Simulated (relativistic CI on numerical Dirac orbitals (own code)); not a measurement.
Relativistic CI calculation for Pr³⁺

System: Pr³⁺.
Method: Dirac-Coulomb-Breit CI, KLI orbitals optimised for each configuration, model QED (radiative potential, 1s self-energy scaled to tabulated hydrogen-like ionisation energies), valence Slater integrals scaled by 0.9, multiplet model of photoemission in the sudden approximation in a parametric crystal field (relativistic CI on numerical Dirac orbitals, in-house).

### Input file
```
atom Pr  Z=59  charge=3  electrons=56
nucleus A=141  rms_radius_fm=4.8919
hamiltonian dirac-coulomb  breit=on  qed=on  c_scale=1
orbitals kli  potential=per-configuration
slater_scale 0.9
correlation none
mixing on
configurations
  [Xe] 4f2
  [Kr] 4d10 4f2 5s2 5p5
end
photoemission 5p T=300 lorentz=0.42 gauss=0.5
crystal_field D3d B20=-460 B40=-450 B43=570 B60=-530 B63=280 B66=560
```

Hardware: 1 CPU thread, shared host.

The program writes its results to a structured record and prints no log; tables and figures of this report are taken from that record.

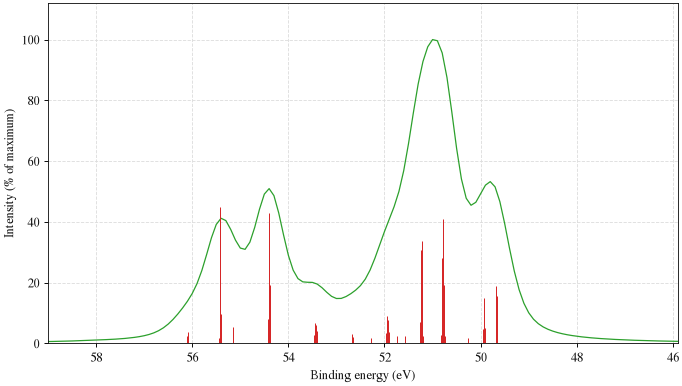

*5p photoemission of Pr³⁺ (praseodymium, Z = 59), [Xe] 4f², in a field of D3d symmetry with B20 = −460, B40 = −450, B43 = 570, B60 = −530, B63 = 280, B66 = 560 cm⁻¹ (Wybourne parameters). Sticks are the strongest transitions, on a scale of their own. Multiplet model: relativistic Dirac–Coulomb–Breit theory, one configuration a step, Slater integrals scaled by 0.9, 300 K, Voigt broadening (Lorentzian 0.42 eV, Gaussian 0.5 eV full widths), computed with a radial Dirac CI code.*

The main maxima lie at 49.8 eV (53), 51.0 eV (100), 54.4 eV (51) and 55.4 eV (41), heights in % of the largest; the centroid is at 52.1 eV. The ground state has S = 0.98.

### Summary

- outcome: converged

### Remarks

Caveats: free-ion energies without screening by ligands, so binding energies differ from solids by tens of eV.
